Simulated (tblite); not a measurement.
# SnSiH6S (SMILES [SiH3][SnH2][SH]) at GFN2-xTB

Aim: the electronic atomisation energy of SnSiH6S at GFN2-xTB, from 5 runs. 

The results are computed with tblite 0.8.0.

20 further runs of the same task are left out: 20 set aside as unsound or not needed.

## 1. The system as given

SnSiH6S: 9 atoms, total charge 0, spin state singlet. SMILES: `[SiH3][SnH2][SH]`. The shape was relaxed beforehand at GFN2-xTB. This is one conformer, not always the lowest.

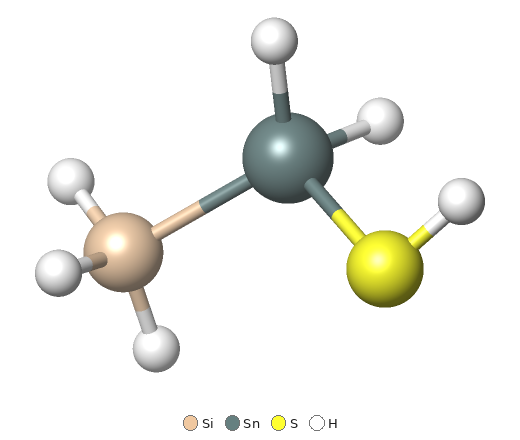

The structure, seen from a chosen angle (silicon light orange, tin teal, sulfur yellow, hydrogen white).

## 2. Vibrational wavenumbers at GFN2-xTB

input.xyz reads:

```xyz
9
start geometry
Si    -1.112879     1.047426    -0.963280
Sn     0.679422    -0.462209     0.028972
S      0.200887    -0.897087     2.374718
H     -2.391437     0.362669    -0.827083
H     -0.762601     1.243795    -2.363327
H     -1.086194     2.304510    -0.227471
H      2.309789     0.086428     0.031984
H      0.907775    -2.027161    -0.647944
H      1.255249    -1.658371     2.593440
```

job.py reads:

```python
# GFN2-xTB harmonic vibrations
import json
import numpy as np
from tblite.interface import Calculator
from tblite.interface import symbols_to_numbers
from ase.data import atomic_masses

symbols = list(map(str, np.loadtxt("input.xyz", skiprows=2, usecols=0, dtype=str, ndmin=1)))
numbers = np.array(symbols_to_numbers(symbols))
positions = np.loadtxt("input.xyz", skiprows=2, usecols=(1, 2, 3), ndmin=2) / 0.529177210903

xtb = Calculator("GFN2-xTB", numbers, positions, charge=0, uhf=0)
xtb.set("verbosity", 0)
xtb.set("accuracy", 0.01)
result = xtb.singlepoint()
h = 0.005  # bohr
n = positions.size
H, D = np.zeros((n, n)), np.zeros((n, 3))
for a in range(n):
    g, d = [], []
    for sign in (1, -1):
        x = positions.ravel().copy()
        x[a] += sign * h
        xtb.update(x.reshape(-1, 3))
        y = xtb.singlepoint()
        g.append(y.get('gradient').ravel())
        d.append(y.get('dipole'))
    H[a], D[a] = (g[0] - g[1]) / (2 * h), (d[0] - d[1]) / (2 * h)
mass = np.repeat(atomic_masses[numbers], 3)
H = (H + H.T) / 2 / np.sqrt(np.outer(mass, mass))
# project out translations and rotations
com = positions - atomic_masses[numbers] @ positions / atomic_masses[numbers].sum()
T = [np.tile(v, len(numbers)) for v in np.eye(3)] + [np.cross(com, v).ravel() for v in np.eye(3)]
U, sv, _ = np.linalg.svd((np.array(T) * np.sqrt(mass)).T)
Q = U[:, (sv > 1e-3 * sv.max()).sum():]
w, V = np.linalg.eigh(Q.T @ H @ Q)
freq = np.sign(w) * np.sqrt(np.abs(w)) * 5140.487
inten = (((Q @ V).T / np.sqrt(mass)) @ D) ** 2
inten = inten.sum(axis=1) * 974.88
print(f"E = {result.get('energy'):.8f} Eh, max gradient {np.abs(result.get('gradient')).max():.2e} Eh/bohr")
print("mode   frequency/cm^-1   IR/(km/mol)")
for i, (v, s) in enumerate(zip(freq, inten), 1):
    print(f"{i:4d} {v:14.2f} {s:14.3f}")
zpe = freq[freq > 0].sum() / 2 / 219474.63
print(f"imaginary modes: {(freq < -10).sum()}, zero-point energy {zpe:.6f} Eh = {zpe * 2625.4996:.4f} kJ/mol")
out = {k: np.asarray(result.get(k)).tolist() for k in ("energy", "gradient", "charges", "dipole", "orbital-energies", "orbital-occupations")}
out.update(symbols=symbols, positions=(positions * 0.529177210903).tolist(), frequencies=freq.tolist(), intensities=inten.tolist(), zpe=zpe)
json.dump(out, open("results.json", "w"))
```

Started as:

```
$ python job.py
```

What it wrote:

```text
E = -10.15259391 Eh, max gradient 2.57e-05 Eh/bohr
mode   frequency/cm^-1   IR/(km/mol)
   1          17.50          0.045
   2          67.95          0.903
   3         113.34         21.894
   4         239.42         66.004
   5         278.70         24.380
   6         327.77          8.972
   7         449.43          0.069
   8         452.51         53.690
   9         486.52          5.883
  10         524.56        556.578
  11         628.11         90.433
  12         702.91        756.401
  13         748.79        129.692
  14         751.55        134.117
  15         776.88        170.561
  16        1414.76        583.948
  17        1568.67        654.191
  18        2295.06         54.963
  19        2312.49        321.201
  20        2314.61        351.531
  21        2487.52         98.729
imaginary modes: 0, zero-point energy 0.043192 Eh = 113.4003 kJ/mol
```

It took 1.2 s on 1 thread of Intel Xeon at 2.50GHz (Skylake/Cascade Lake), shared host.

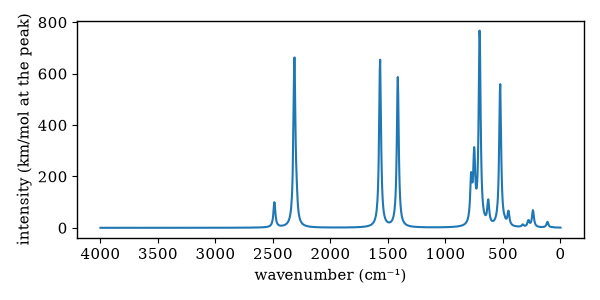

Harmonic infrared spectrum, unscaled, lines broadened by 10 cm⁻¹.

## 3. The H atom: a single-point energy at GFN2-xTB

job.py reads:

```python
# GFN2-xTB single point
import json
import numpy as np
from tblite.interface import Calculator

symbols = ["H"]
numbers = np.array([1])
positions = np.array([  # bohr
    [0.000000, 0.000000, 0.000000],
])

xtb = Calculator("GFN2-xTB", numbers, positions, charge=0, uhf=1)
xtb.set("accuracy", 0.1)
xtb.add("spin-polarization", 1.0)
result = xtb.singlepoint()

print(f"Total energy: {result.get('energy') * 627.5095:.8f} kcal/mol")
eps = np.atleast_2d(result.get("orbital-energies")) * 27.211386
occ = np.atleast_2d(result.get("orbital-occupations"))
filled = occ.sum(axis=0) if eps.shape[0] == 1 else occ[0]
homo = np.nonzero(filled > 0.5)[0].max()
print(f"HOMO {eps[0, homo]:.4f} eV")
if homo + 1 < eps.shape[1]:
    print(f"LUMO {eps[0, homo + 1]:.4f} eV, gap {eps[0, homo + 1] - eps[0, homo]:.4f} eV")
mu = result.get("dipole") * 2.541746
print(f"|mu|: {np.linalg.norm(mu):.4f} D, components " + " ".join(f"{c:.4f}" for c in mu))
q = result.get("charges")
print("Charges:", " ".join(f"{s}{i + 1}={c:+.4f}" for i, (s, c) in enumerate(zip(symbols, q))))
out = {k: np.asarray(result.get(k)).tolist() for k in ("energy", "gradient", "charges", "dipole", "orbital-energies", "orbital-occupations")}
out.update(symbols=symbols, positions=(positions * 0.529177210903).tolist())
json.dump(out, open("results.json", "w"))
```

Run the same way, it converges to -0.42930 Eh (log not shown).

## 4. The S atom: a single-point energy at GFN2-xTB

input.xyz reads:

```xyz
1

S      0.000000     0.000000     0.000000
```

script.py reads:

```python
"""GFN2-xTB single point with ASE"""
import json
import numpy as np
from ase.io import read
from tblite.ase import TBLite
from ase.units import kcal, mol as mol_
from ase.units import Debye

atoms = read("input.xyz")
start = atoms.get_positions()

atoms.calc = TBLite(
    method="GFN2-xTB",
    charge=0,
    multiplicity=3,
    accuracy=0.1,
    spin_polarization=1.0,
)
print(f"E: {atoms.get_potential_energy() / (kcal / mol_):.6f} kcal/mol")
print(f"Dipole: {np.linalg.norm(atoms.get_dipole_moment()) / Debye:.4f} D")
for a, q in zip(atoms, atoms.get_charges()):
    print(f"{a.symbol}{a.index + 1} {q:+.4f}")
json.dump(dict(energy=atoms.get_potential_energy(), forces=atoms.get_forces().tolist(), dipole=atoms.get_dipole_moment().tolist(), charges=atoms.get_charges().tolist(),
               symbols=atoms.get_chemical_symbols(), start=start.tolist(), final=atoms.positions.tolist()), open("results.json", "w"))
```

Run the same way, it converges to -3.17746 Eh (log not shown).

## 5. The Si atom: the energy at GFN2-xTB

calc.py reads:

```python
import json
import numpy as np
from tblite.interface import Calculator
from tblite.interface import symbols_to_numbers

geometry = """
Si     0.000000     0.000000     0.000000
"""
lines = [l.split() for l in geometry.strip().splitlines()]
symbols = [l[0] for l in lines]
numbers = np.array(symbols_to_numbers(symbols))
positions = np.array([l[1:4] for l in lines], float) / 0.52917721

calculator = Calculator("GFN2-xTB", numbers, positions, charge=0, uhf=2)
calculator.set("verbosity", 0)
calculator.set("accuracy", 0.1)
calculator.add("spin-polarization", 1.0)
res = calculator.singlepoint()

print(f"Energy: {res.get('energy') * 27.211386:.8f} eV")
eps = np.atleast_2d(res.get("orbital-energies")) * 27.211386
occ = np.atleast_2d(res.get("orbital-occupations"))
filled = occ.sum(axis=0) if eps.shape[0] == 1 else occ[0]
homo = np.nonzero(filled > 0.5)[0].max()
print("  MO   occupation   energy/eV")
for i in range(max(0, homo - 4), min(eps.shape[1], homo + 5)):
    print(f"{i + 1:4d} {filled[i]:10.4f} {eps[0, i]:12.4f}")
mu = res.get("dipole") * 2.541746
print(f"|mu|: {np.linalg.norm(mu):.4f} D, components " + " ".join(f"{c:.4f}" for c in mu))
q = res.get("charges")
print("Charges:", " ".join(f"{s}{i + 1}={c:+.4f}" for i, (s, c) in enumerate(zip(symbols, q))))
out = {k: np.asarray(res.get(k)).tolist() for k in ("energy", "gradient", "charges", "dipole", "orbital-energies", "orbital-occupations")}
out.update(symbols=symbols, positions=(positions * 0.529177210903).tolist())
json.dump(out, open("results.json", "w"))
```

Run the same way, it converges to -1.59836 Eh (log not shown).

## 6. The Sn atom: a single-point energy at GFN2-xTB

xtb_job.py reads:

```python
# GFN2-xTB single point
import json
import numpy as np
from tblite.interface import Calculator
from tblite.interface import symbols_to_numbers

geometry = """
Sn     0.000000     0.000000     0.000000
"""
lines = [l.split() for l in geometry.strip().splitlines()]
symbols = [l[0] for l in lines]
numbers = np.array(symbols_to_numbers(symbols))
positions = np.array([l[1:4] for l in lines], float) / 0.52917721

calc = Calculator("GFN2-xTB", numbers, positions, charge=0, uhf=2)
calc.set("accuracy", 0.1)
calc.add("spin-polarization", 1.0)
result = calc.singlepoint()

print(f"Total energy: {result.get('energy'):.8f} Eh")
eps = np.atleast_2d(result.get("orbital-energies")) * 27.211386
occ = np.atleast_2d(result.get("orbital-occupations"))
filled = occ.sum(axis=0) if eps.shape[0] == 1 else occ[0]
homo = np.nonzero(filled > 0.5)[0].max()
print(f"HOMO {eps[0, homo]:.4f} eV")
if homo + 1 < eps.shape[1]:
    print(f"LUMO {eps[0, homo + 1]:.4f} eV, gap {eps[0, homo + 1] - eps[0, homo]:.4f} eV")
mu = result.get("dipole") * 2.541746
print(f"dipole: {np.linalg.norm(mu):.4f} D, components " + " ".join(f"{c:.4f}" for c in mu))
q = result.get("charges")
print("Charges:", " ".join(f"{s}{i + 1}={c:+.4f}" for i, (s, c) in enumerate(zip(symbols, q))))
out = {k: np.asarray(result.get(k)).tolist() for k in ("energy", "gradient", "charges", "dipole", "orbital-energies", "orbital-occupations")}
out.update(symbols=symbols, positions=(positions * 0.529177210903).tolist())
json.dump(out, open("results.json", "w"))
```

Run the same way, it converges to -2.03443 Eh (log not shown).

## 7. What came out

At GFN2-xTB:

| quantity | value |
| --- | --- |
| molecule: total energy | -10.15259 Eh |
| molecule: dipole moment | 4.11 D |
| molecule: HOMO energy | -9.97 eV |
| molecule: LUMO energy | -7.11 eV |
| molecule: HOMO–LUMO gap | 2.87 eV |
| molecule: largest force on an atom | 0.002 eV/Å |
| molecule: lowest harmonic wavenumber | 18 cm⁻¹ |
| molecule: highest harmonic wavenumber | 2488 cm⁻¹ |
| molecule: zero-point energy | 113.4 kJ/mol |
| H atom: total energy | -0.42930 Eh |
| H atom: dipole moment | 0.00 D |
| H atom: HOMO energy (as the program lists it) | -12.66 eV |
| H atom: largest force on an atom | 0.000 eV/Å |
| S atom: total energy | -3.17746 Eh |
| S atom: dipole moment | 0.00 D |
| S atom: largest force on an atom | 0.000 eV/Å |
| Si atom: total energy | -1.59836 Eh |
| Si atom: dipole moment | 0.00 D |
| Si atom: HOMO energy (as the program lists it) | -5.62 eV |
| Si atom: LUMO energy (as the program lists it) | 0.28 eV |
| Si atom: largest force on an atom | 0.000 eV/Å |
| Sn atom: total energy | -2.03443 Eh |
| Sn atom: dipole moment | 0.00 D |
| Sn atom: HOMO energy (as the program lists it) | -8.00 eV |
| Sn atom: LUMO energy (as the program lists it) | -2.57 eV |
| Sn atom: largest force on an atom | 0.000 eV/Å |
| electronic atomisation energy | 20.860 eV |

**Reading.** Taking the molecule apart into free atoms costs 20.86 eV (481 kcal/mol), before zero-point energy and without spin-orbit coupling. Tight-binding and semi-empirical models aren't fitted to free atoms, so this value can be far from the true one. All 21 modes (molecule) are real, though the softest (18 cm⁻¹) is within numerical noise.
